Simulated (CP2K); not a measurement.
# CH3FO2 (SMILES OC(O)F), run twice

Aim: energy and forces of CH3FO2 at GFN2-xTB.

The results are computed with CP2K 2026.2.

3 further runs of the same task are left out: 3 set aside as unsound or not needed.

## Step 1: Starting point

CH3FO2: 7 atoms, total charge 0, spin state singlet. SMILES: `OC(O)F`. The coordinates come from a GFN2-xTB relaxation. This is one conformer, not always the lowest.

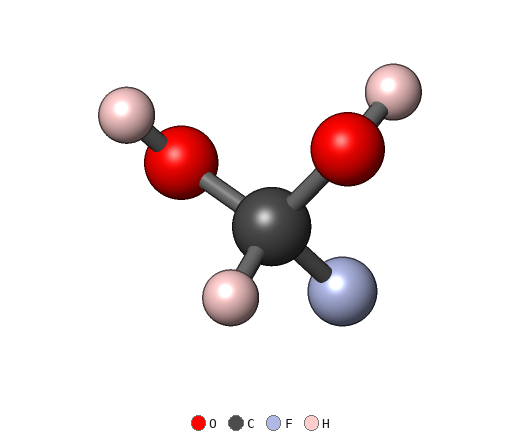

The structure, seen from a chosen angle (oxygen red, carbon dark grey, fluorine light blue, hydrogen pink).

## Step 2: Try one

mol.inp

```
&GLOBAL
   PROJECT_NAME mol
   RUN_TYPE ENERGY_FORCE
   PRINT_LEVEL MEDIUM
&END GLOBAL

&FORCE_EVAL
   METHOD QUICKSTEP
   &DFT
      CHARGE 1
      # Quickstep
      &QS
         METHOD XTB
         EPS_DEFAULT 1.0E-10
         &XTB
            GFN_TYPE TBLITE
            &TBLITE
               METHOD GFN2
            &END TBLITE
            CHECK_ATOMIC_CHARGES F
         &END XTB
      &END QS
      &POISSON
         PERIODIC NONE
         POISSON_SOLVER ANALYTIC
      &END POISSON
      # self-consistent field
      &SCF
         SCF_GUESS ATOMIC
         EPS_SCF 1.0E-07
         MAX_SCF 150
         ADDED_MOS 2
         &DIAGONALIZATION
            ALGORITHM STANDARD
         &END DIAGONALIZATION
         &MIXING
            METHOD DIRECT_P_MIXING
            ALPHA 0.4
         &END MIXING
         &SMEAR ON
            METHOD FERMI_DIRAC
            ELECTRONIC_TEMPERATURE [K] 300
         &END SMEAR
      &END SCF
      # extra output
      &PRINT
         &MOMENTS
            PERIODIC F
            REFERENCE COM
            MAX_MOMENT 1
         &END MOMENTS
         &MO ON
            ENERGIES T
            OCCUPATION_NUMBERS T
            NDIGITS 6
            &EACH
               QS_SCF 0
            &END EACH
            ADD_LAST NUMERIC
         &END MO
         &HIRSHFELD OFF
         &END HIRSHFELD
      &END PRINT
   &END DFT
   # atoms, cell and kinds
   &SUBSYS
      # vacuum box
      &CELL
         ABC 12.4 12.4 12.3
         PERIODIC NONE
      &END CELL
      &COORD
         O     -0.674730     0.137450    -0.995650
         C     -0.230560    -0.068350     0.292970
         O      1.099880     0.157520     0.458640
         F     -0.522120    -1.373750     0.567160
         H     -0.510770     1.049500    -1.255920
         H     -0.765920     0.543780     1.038380
         H      1.604220    -0.446140    -0.105570
      &END COORD
      &TOPOLOGY
         &CENTER_COORDINATES
         &END CENTER_COORDINATES
      &END TOPOLOGY
   &END SUBSYS
   # extra output
   &PRINT
      &FORCES ON
      &END FORCES
   &END PRINT
&END FORCE_EVAL
```

Command:

```bash
OMP_NUM_THREADS=1 cp2k.psmp mol.inp > mol.out
```

Output:

```text
CP2K| version string:                                       CP2K version 2026.2
[...]
 GLOBAL| Method name                                                        CP2K
[...]
 GLOBAL| Run type                                                   ENERGY_FORCE
[...]
                             - Atoms:                                          7
[...]
                             - Spherical basis functions:                     19
[...]
 Number of electrons:                                                         25
[...]
  *** SCF run converged in    24 steps ***
[...]
  Fermi energy:                                                -0.75192489259975
[...]
 TB_DIPOLE| Moment [Debye]          0.31424303       3.27893156      -0.77501706
 TB_DIPOLE| Derivative [a.u.]       0.00000000       0.00000000       0.00000000
[...]
 ENERGY| Total FORCE_EVAL ( QS ) energy [hartree]            -15.926024772255040
 FORCES| Atomic forces [hartree/bohr]
 FORCES|   Atom     x               y               z               |f|
 FORCES|      1 -1.05551231E-02  4.32321278E-03  3.28611698E-02   3.47844401E-02
 FORCES|      2  3.74383940E-02 -3.73407794E-02 -4.71174111E-02   7.08238489E-02
 FORCES|      3 -2.55393325E-02  1.11561622E-02  4.56223451E-03   2.82405992E-02
 FORCES|      4 -3.10150770E-03  9.44218564E-03  6.74541262E-03   1.20114450E-02
 FORCES|      5  8.09165107E-04  1.25677034E-02 -1.42456602E-02   1.90142250E-02
 FORCES|      6 -1.17407256E-02  9.00521615E-03  1.33277529E-02   1.99140039E-02
 FORCES|      7  1.26891298E-02 -9.15370075E-03  3.86650144E-03   1.61168882E-02
 FORCES| Sum    -1.45716772E-16  4.33680869E-17  3.90312782E-18
 FORCES| Total atomic force                                       1.52083540E-16
[...]
```

Run time: 1.2 s. Hardware: 1 thread of Intel Xeon Platinum 8488C (Sapphire Rapids), shared host; peak memory 0.19 GiB.

## Step 3: Reading the log

It ran to the end. The result can't be trusted all the same.

Cause: the electron count doesn't fit the spin or reference typed: an even count needs an odd multiplicity, an odd count an even one. To mend it: charge 0 in place of 1. That is the species meant; for the charge typed, the multiplicity would have to change.

## Step 4: Second attempt

gas.inp

```
&GLOBAL
   PROJECT gas
   RUN_TYPE ENERGY_FORCE
   PRINT_LEVEL MEDIUM
&END
&FORCE_EVAL
   METHOD QS
   &DFT
      ! Quickstep
      &QS
         METHOD XTB
         EPS_DEFAULT 1.0E-10
         &XTB
            GFN_TYPE TBLITE
            &TBLITE
               METHOD GFN2
            &END
            CHECK_ATOMIC_CHARGES F
         &END
      &END
      ! cluster boundary conditions
      &POISSON
         PERIODIC NONE
         POISSON_SOLVER ANALYTIC
      &END
      &SCF
         SCF_GUESS ATOMIC
         EPS_SCF 1.0E-07
         MAX_SCF 150
         ADDED_MOS 2
         &DIAGONALIZATION
            ALGORITHM STANDARD
         &END
         &MIXING
            METHOD DIRECT_P_MIXING
            ALPHA 0.4
         &END
         &SMEAR ON
            METHOD FERMI_DIRAC
            ELECTRONIC_TEMPERATURE [K] 300
         &END
      &END
      &PRINT
         &MOMENTS
            PERIODIC F
            REFERENCE COM
            MAX_MOMENT 1
         &END
         &MO ON
            ENERGIES T
            OCCUPATION_NUMBERS T
            NDIGITS 6
            &EACH
               QS_SCF 0
            &END
            ADD_LAST NUMERIC
         &END
         &HIRSHFELD OFF
         &END
      &END
   &END
   &SUBSYS
      ! box in angstrom
      &CELL
         ABC 12.4 12.4 12.3
         PERIODIC NONE
      &END
      &COORD
         O     -0.674730     0.137450    -0.995650
         C     -0.230560    -0.068350     0.292970
         O      1.099880     0.157520     0.458640
         F     -0.522120    -1.373750     0.567160
         H     -0.510770     1.049500    -1.255920
         H     -0.765920     0.543780     1.038380
         H      1.604220    -0.446140    -0.105570
      &END
      &TOPOLOGY
         &CENTER_COORDINATES
         &END
      &END
   &END
   &PRINT
      &FORCES ON
      &END
   &END
&END
```

Command:

```bash
OMP_NUM_THREADS=1 cp2k.psmp -i gas.inp > gas.out 2>&1
```

Output:

```text
CP2K| version string:                                       CP2K version 2026.2
[...]
 GLOBAL| Method name                                                        CP2K
[...]
 GLOBAL| Run type                                                   ENERGY_FORCE
[...]
                             - Atoms:                                          7
[...]
                             - Spherical basis functions:                     19
[...]
 Number of electrons:                                                         26
[...]
  *** SCF run converged in    13 steps ***
[...]
  Fermi energy:                                                 0.00321830389506
[...]
 TB_DIPOLE| Moment [Debye]          0.88122560       1.87013035      -0.83937378
 TB_DIPOLE| Derivative [a.u.]       0.00000000       0.00000000       0.00000000
[...]
 ENERGY| Total FORCE_EVAL ( QS ) energy [hartree]            -16.535919522581668
 FORCES| Atomic forces [hartree/bohr]
 FORCES|   Atom     x               y               z               |f|
 FORCES|      1  3.53417295E-05 -5.01769844E-04  1.15899298E-04   5.16192465E-04
 FORCES|      2  1.97545928E-04  4.26127879E-05 -2.81742081E-05   2.04044185E-04
 FORCES|      3 -4.82181787E-04 -1.41233970E-04  2.23473491E-04   5.49897001E-04
 FORCES|      4  1.26806308E-04  2.27573771E-04 -8.67936346E-05   2.74595696E-04
 FORCES|      5 -1.08720138E-04  4.08430358E-04 -4.03253867E-05   4.24572212E-04
 FORCES|      6  2.90424312E-05  9.96267246E-05 -3.12715605E-05   1.08382921E-04
 FORCES|      7  2.02165529E-04 -1.35239828E-04 -1.52807999E-04   2.87247274E-04
 FORCES| Sum    -1.58754303E-16  1.16199368E-16 -8.84166872E-17
 FORCES| Total atomic force                                       2.15691290E-16
[...]
```

It took 1.2 s on 1 thread of Intel Xeon Platinum 8488C (Sapphire Rapids), shared host; peak memory 0.19 GiB.

## Step 5: Outcome

Level: GFN2-xTB.

| quantity | value |
| --- | --- |
| total energy | -16.53592 Eh |
| dipole moment (from atomic charges alone) | 2.23 D |
| HOMO energy | -12.74 eV |
| LUMO energy | 0.98 eV |
| HOMO–LUMO gap | 13.73 eV |
| largest force on an atom | 0.028 eV/Å |

**Reading.** The dipole comes from point charges on the atoms alone, without atomic dipoles, so it is partial.
